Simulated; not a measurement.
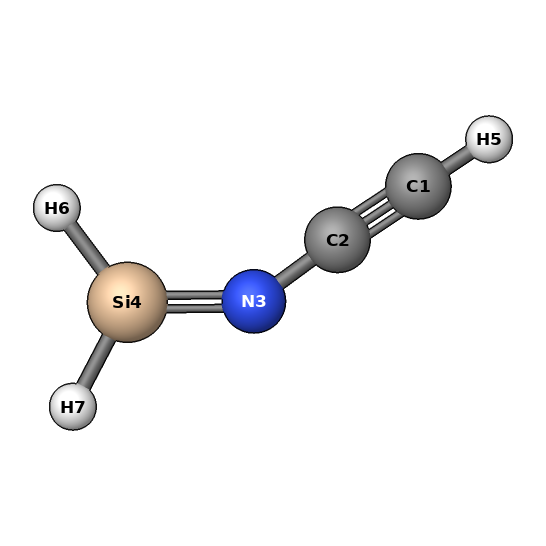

The questions are on Mulliken charges. The computed structure is the end point of a PBE0-D4/def2-TZVP optimisation. No frequency run is at hand to confirm it as a minimum. Level of theory: RKS PBE0-D4/def2-TZVP.

List the Mulliken charges.

```
atom  value (e)
  C1      −0.44
  C2       0.24
  N3      −0.31
 Si4       0.31
  H5       0.17
  H6       0.01
  H7       0.03
```

Mulliken values depend strongly on the basis set and can even reverse the polarity of a bond.

The PBE0-D4/def2-TZVP relaxation behind this (7 atoms in its input) took 19 s of wall time on 2 threads of Arm Neoverse V1. The host was shared, so the time is rough. The program was a development build.
